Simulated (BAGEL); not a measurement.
**CClF2 (chlorodifluoromethyl radical) at ROHF/6-31+G(d) (density fitting with svp-jkfit, spherical functions)**

Aim: the vertical electron affinity of CClF2 (chlorodifluoromethyl radical) at ROHF/6-31+G* (density fitting with svp-jkfit, spherical functions), from 2 runs. 

The results are computed with BAGEL 1.2.2.

4 further runs of the same task are left out: 1 that didn't finish, 3 set aside as unsound or not needed.

## Step 1: The structure to begin with

CClF2 has 4 atoms, charge 0, and is taken as a doublet. As SMILES, `F[C](F)Cl`. The shape is that of a PBE0-D4/def2-TZVP optimisation.

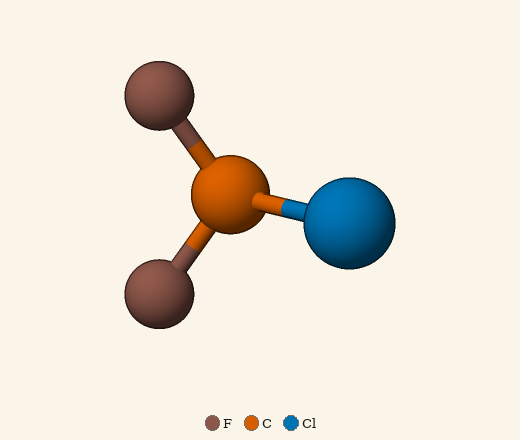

Viewed from a chosen angle; fluorine brown, carbon orange, chlorine blue.

## Step 2: The energy at ROHF/6-31+G(d) (density fitting with svp-jkfit, spherical functions)

The input, input.json:

```json
{ "bagel" : [

{
  "title" : "molecule",
  "basis" : "6-31+gs.json",
  "df_basis" : "svp-jkfit",
  "geometry" : [
    { "atom" : "F", "xyz" : [     0.04951082,     0.31993063,     2.44643944 ] },
    { "atom" : "C", "xyz" : [    -0.43577084,    -0.35942591,     0.10658055 ] },
    { "atom" : "F", "xyz" : [     1.08281307,    -2.19340511,    -0.60206674 ] },
    { "atom" : "Cl", "xyz" : [    -0.59148428,     2.11876093,    -1.98931469 ] }
  ]
},

{ "title" : "rohf", "nopen" : 1, "diis_start" : 8 },

{ "title" : "print", "file" : "orbitals.molden", "orbitals" : "true" }

]}
```

The basis set 6-31+G* is read from a file made from the Basis Set Exchange's data (not shown).

Started as:

```sh
$ BAGEL_NUM_THREADS=1 BAGEL input.json > input.out
```

The program printed:

```text
* using 1 threads per process

  ===============================================================
  ===============================================================

  *** Geometry ***

  { "atom" : "F", "xyz" : [      0.049511,      0.319931,      2.446439 ] },
  { "atom" : "C", "xyz" : [     -0.435771,     -0.359426,      0.106581 ] },
  { "atom" : "F", "xyz" : [      1.082813,     -2.193405,     -0.602067 ] },
  { "atom" : "Cl", "xyz" : [     -0.591484,      2.118761,     -1.989315 ] },

  Number of auxiliary basis functions:      357

  Since a DF basis is specified, we compute 2- and 3-index integrals:
    o Being stored without compression. Storage requirement is 0.016 GB

  Number of basis functions:       76
  Number of electrons      :       41

    * METHOD: MOLECULE                             0.13

  *** Open-shell HF ***

  === Nuclear Repulsion ===
   158.0600877133

      * DIIS with orbital gradients will be used.

  === ROHF iteration (6-31+gs.json) ===
      0       -695.84825361          0.05639800           0.08
      1       -696.02723067          0.04340620           0.08
      2       -696.10905121          0.02703296           0.08
      3       -696.14226530          0.01856214           0.08
      4       -696.15667175          0.01186676           0.08
      5       -696.16297461          0.00787409           0.08
      6       -696.16542162          0.00507090           0.08
      7       -696.16662365          0.00332686           0.08
      8       -696.16701491          0.00215038           0.08
      9       -696.16725917          0.00140457           0.08
     10       -696.16737534          0.00002266           0.08
     11       -696.16738114          0.00000570           0.08
     12       -696.16738513          0.00000216           0.08
     13       -696.16738559          0.00000093           0.08
     14       -696.16738564          0.00000027           0.09
     15       -696.16738568          0.00000010           0.09
     16       -696.16738568          0.00000003           0.09
     17       -696.16738568          0.00000001           0.08
    * SCF iteration converged.

    * S^2 (ROHF) is 0.7500

    * Permanent dipole moment:
           (    0.215799,    -0.064478,     0.126360) a.u.

    * METHOD: ROHF                                 1.62

    * METHOD: PRINT                                0.01

  ===============================================================
```

Run time: 1.9 s. Hardware: 1 thread of Arm Neoverse V2, shared host.

## Step 3: The singlet anion

The input, calc.json:

```json
{ "bagel" : [

{
  "title" : "molecule",
  "basis" : "6-31+gs.json",
  "df_basis" : "svp-jkfit",
  "geometry" : [
    { "atom" : "F", "xyz" : [     0.04951082,     0.31993063,     2.44643944 ] },
    { "atom" : "C", "xyz" : [    -0.43577084,    -0.35942591,     0.10658055 ] },
    { "atom" : "F", "xyz" : [     1.08281307,    -2.19340511,    -0.60206674 ] },
    { "atom" : "Cl", "xyz" : [    -0.59148428,     2.11876093,    -1.98931469 ] }
  ]
},

{ "title" : "hf", "charge" : -1, "diis_start" : 8 },

{ "title" : "print", "file" : "orbitals.molden", "orbitals" : true }

]}
```

The basis set 6-31+G* is read from a file made from the Basis Set Exchange's data (not shown).

Started as:

```sh
$ BAGEL_NUM_THREADS=1 BAGEL calc.json > calc.out
```

The program printed:

```text
* using 1 threads per process

  ===============================================================
  ===============================================================

  *** Geometry ***

  { "atom" : "F", "xyz" : [      0.049511,      0.319931,      2.446439 ] },
  { "atom" : "C", "xyz" : [     -0.435771,     -0.359426,      0.106581 ] },
  { "atom" : "F", "xyz" : [      1.082813,     -2.193405,     -0.602067 ] },
  { "atom" : "Cl", "xyz" : [     -0.591484,      2.118761,     -1.989315 ] },

  Number of auxiliary basis functions:      357

  Since a DF basis is specified, we compute 2- and 3-index integrals:
    o Being stored without compression. Storage requirement is 0.016 GB

  Number of basis functions:       76
  Number of electrons      :       41

    * METHOD: MOLECULE                             0.12

  *** RHF ***

  === Nuclear Repulsion ===
   158.0600877133

      * DIIS with orbital gradients will be used.

  === RHF iteration (6-31+gs.json) ===
      0       -695.79783149          0.02782268           0.04
      1       -696.00992228          0.02050478           0.04
      2       -696.13330749          0.00236337           0.04
      3       -696.14000218          0.00079361           0.04
      4       -696.14109193          0.00039372           0.04
      5       -696.14145672          0.00014283           0.04
      6       -696.14150202          0.00005505           0.04
      7       -696.14151054          0.00003204           0.04
      8       -696.14151274          0.00000997           0.04
      9       -696.14151290          0.00000432           0.04
     10       -696.14151292          0.00000132           0.04
     11       -696.14151292          0.00000042           0.04
     12       -696.14151292          0.00000018           0.04
     13       -696.14151292          0.00000007           0.04
     14       -696.14151292          0.00000003           0.04
     15       -696.14151292          0.00000001           0.04
     16       -696.14151292          0.00000001           0.04
    * SCF iteration converged.

    * Permanent dipole moment:
           (   -0.654842,    -0.469188,     0.164908) a.u.

    * METHOD: HF                                   0.81

    * METHOD: PRINT                                0.01

  ===============================================================
```

Wall time 1.1 s (1 thread of Arm Neoverse V2, shared host).

## Step 4: Results

Level: ROHF/6-31+G* (density fitting with svp-jkfit, spherical functions).

```
                                                            quantity          value
                                         doublet CClF2: total energy  -696.16739 Eh
                                        doublet CClF2: dipole moment         0.66 D
                                                 doublet CClF2: ⟨S²⟩          0.750
                                         singlet anion: total energy  -696.14151 Eh
                                          singlet anion: HOMO energy       -1.08 eV
                                          singlet anion: LUMO energy        6.20 eV
singlet anion: HOMO–LUMO gap (to an unbound level, set by the basis)        7.28 eV
                   vertical electron affinity (to the singlet anion)      -0.704 eV
```

The anion lies 0.70 eV (67.9 kJ/mol) above the neutral: the electron isn't bound at this level, and such a value depends on the basis. Hartree–Fock misses the correlation that binds many anions.
